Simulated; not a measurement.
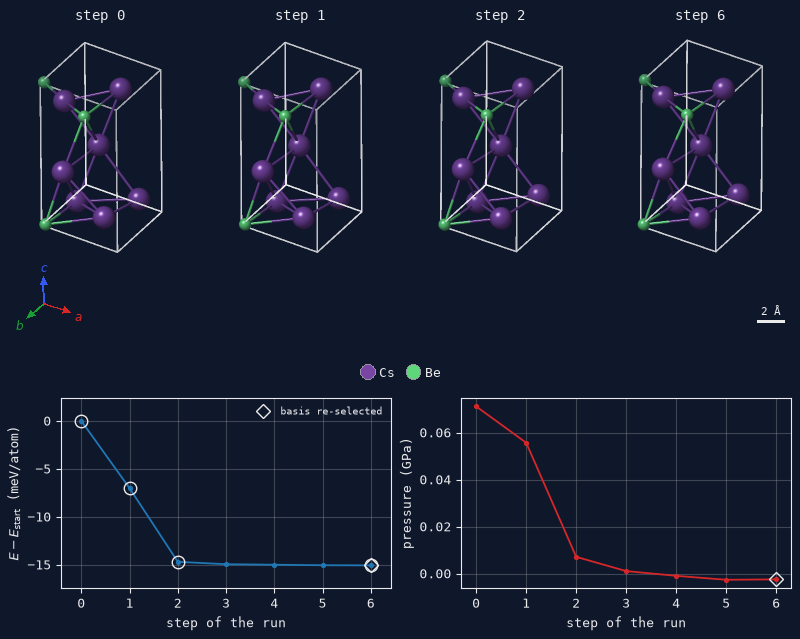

Frames of a relaxation of a crystal of Cs$_{3}$Be (built on the Cu3Au (L1_2)_221 type) (coarse preliminary run), marked on the history of the run. The picture is a ball-and-stick view of the cell of the calculation, seen from a free direction.

Theory: DFT PBE, scalar-relativistic, plane waves, PAW.

Input file:
```yaml
crystal:
  lattice:
    - [6.65193525, 0.0466443303, -0.0741422705]
    - [0.0466443303, 6.45628247, 0.0505737068]
    - [-0.1482845411, 0.1011474136, 12.7258034741]
  atoms:
    - { symbol: Cs, position: [-0.0019308341, 0.5073672293, 0.2332718591] }
    - { symbol: Cs, position: [0.018270934, 0.4938322964, 0.731907544] }
    - { symbol: Cs, position: [0.4624633024, -0.0140920988, 0.2515982138] }
    - { symbol: Cs, position: [0.4760750475, 0.0066553428, 0.766557867] }
    - { symbol: Cs, position: [0.5330681852, 0.5022274866, 0.0136550688] }
    - { symbol: Cs, position: [0.4747442228, 0.5051397202, 0.5133838723] }
    - { symbol: Be, position: [0.0303429335, -0.0364680293, -0.0002767318] }
    - { symbol: Be, position: [0.0069662086, 0.0353380526, 0.4899023068] }
basis:
  ecutwfc: 420
kpoints:
  mp_grid: { grid: [4, 4, 2] }
hamiltonian:
  xc: pbe
scf:
  occupations: { method: gaussian, width: 0.1 }
output:
  forces: true
  stress: true
  eigenvalues: true
relax:
  adjacent_minimum: "off"
  f_tol: 0.015
  max_steps: 120
  cell: { stress_tol: 0.15 }
```

Launched with:
```bash
dft run input.yaml --threads 1 --pin off --max-ram 2560MiB --backend cpu --events-out ev --progress --plain --runs-dir out
```

### What happens along the run?

The atom that moves furthest relative to the cell is Cs5 (0.32 Å roughly along [−3 0 −1]). By element the largest moves are Cs 0.32 Å, Be 0.22 Å. The drawn cell changes as follows: a 6.653 → 6.570 Å (−1.2 %), b 6.457 → 6.543 Å (+1.3 %), c 12.727 → 12.927 Å (+1.6 %), α 89.1° → 90.0°, β 91.3° → 89.9°, γ 89.2° → 89.9°; the volume changes by +1.7 %. Near-neighbour distances that change, for instance: Cs1–Cs5 4.123 → 4.621 Å, Cs2–Cs6 4.165 → 4.603 Å, Cs1–Cs6 5.039 → 4.605 Å, Cs2–Cs5 4.903 → 4.605 Å. The space group, which depends on the tolerance, stays P1 (No. 1). The energy falls by 15.1 meV per atom in 5 accepted moves (6 points after the start). The largest force component goes from 0.23 to 0.0056 eV/Å. The pressure goes from 0.07 to 0.00 GPa. At 1 point the geometry stayed and the basis and grid were re-selected for the new cell (energy shift of less than 0.05 meV per atom at most each time). Energy changes below include the shifts from bases selected anew. From step 0 to 1: Cs6 moves most (0.07 Å), volume +0.1 %, energy −7.0 meV per atom. From step 1 to 2: Cs5 moves most (0.20 Å), volume +1.2 %, energy −7.7 meV per atom. From step 2 to 6: Cs4 moves most (0.08 Å), volume +0.3 %, energy −0.4 meV per atom.

```json
{"step": "0", "E − E(0), meV/atom": "0.00", "largest force component, eV/Å": "0.2276", "pressure, GPa": "0.07", "volume, Å³/atom": "68.300", "note": ""}
{"step": "1", "E − E(0), meV/atom": "-7.02", "largest force component, eV/Å": "0.1442", "pressure, GPa": "0.06", "volume, Å³/atom": "68.383", "note": ""}
{"step": "2", "E − E(0), meV/atom": "-14.70", "largest force component, eV/Å": "0.0129", "pressure, GPa": "0.01", "volume, Å³/atom": "69.217", "note": ""}
{"step": "3", "E − E(0), meV/atom": "-14.95", "largest force component, eV/Å": "0.0082", "pressure, GPa": "0.00", "volume, Å³/atom": "69.373", "note": ""}
{"step": "4", "E − E(0), meV/atom": "-15.01", "largest force component, eV/Å": "0.0053", "pressure, GPa": "0.00", "volume, Å³/atom": "69.423", "note": ""}
{"step": "5", "E − E(0), meV/atom": "-15.06", "largest force component, eV/Å": "0.0056", "pressure, GPa": "0.00", "volume, Å³/atom": "69.457", "note": ""}
{"step": "6", "E − E(0), meV/atom": "-15.07", "largest force component, eV/Å": "0.0056", "pressure, GPa": "0.00", "volume, Å³/atom": "69.457", "note": "same geometry, new basis"}
```

Time and hardware: the PBE cell relaxation behind this (8 atoms in its input) needed 3.6 min of wall time on one thread of Intel Xeon 6975P-C (Granite Rapids), with a peak memory of 0.74 GiB. The host was shared, so the time is rough. The program was a development build.
